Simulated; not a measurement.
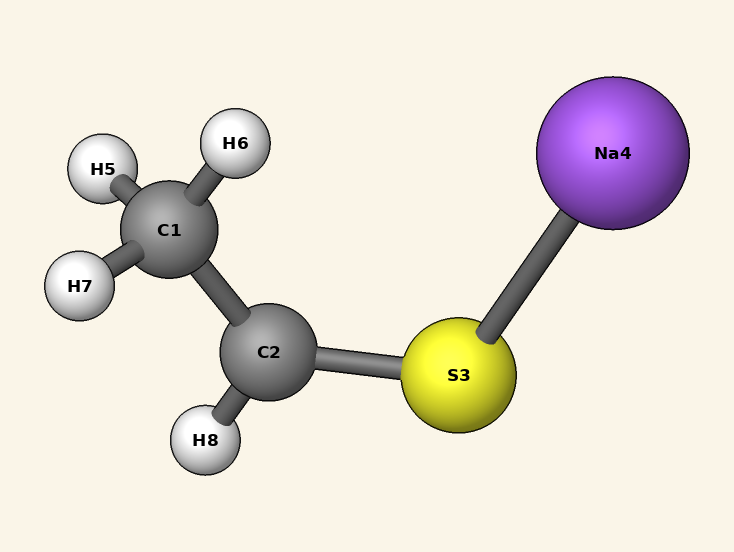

The questions are on Mulliken charges. State: charge +1, singlet. The computed structure is the end point of a PBE0-D4/def2-TZVP optimisation. No frequency run is at hand to confirm it as a minimum. Properties computed with RKS PBE0-D4/def2-TZVP.

Q: Which atom carries the highest charge (most positive or least negative)?

A: Na4 (0.76 e).

Q: And the lowest?

A: C1 (−0.31 e).

List the Mulliken charges.

```json
{"atom": "C1", "value (e)": "−0.31"}
{"atom": "C2", "value (e)": "0.01"}
{"atom": "S3", "value (e)": "−0.14"}
{"atom": "Na4", "value (e)": "0.76"}
{"atom": "H5", "value (e)": "0.19"}
{"atom": "H6", "value (e)": "0.11"}
{"atom": "H7", "value (e)": "0.19"}
{"atom": "H8", "value (e)": "0.20"}
```

Mulliken values depend strongly on the basis set and can even reverse the polarity of a bond.

Time and hardware: the PBE0-D4/def2-TZVP run behind this (8 atoms in its input) needed 38 s on 2 threads of Arm Neoverse V1. The host was shared, so the time is rough. The program was a development build.
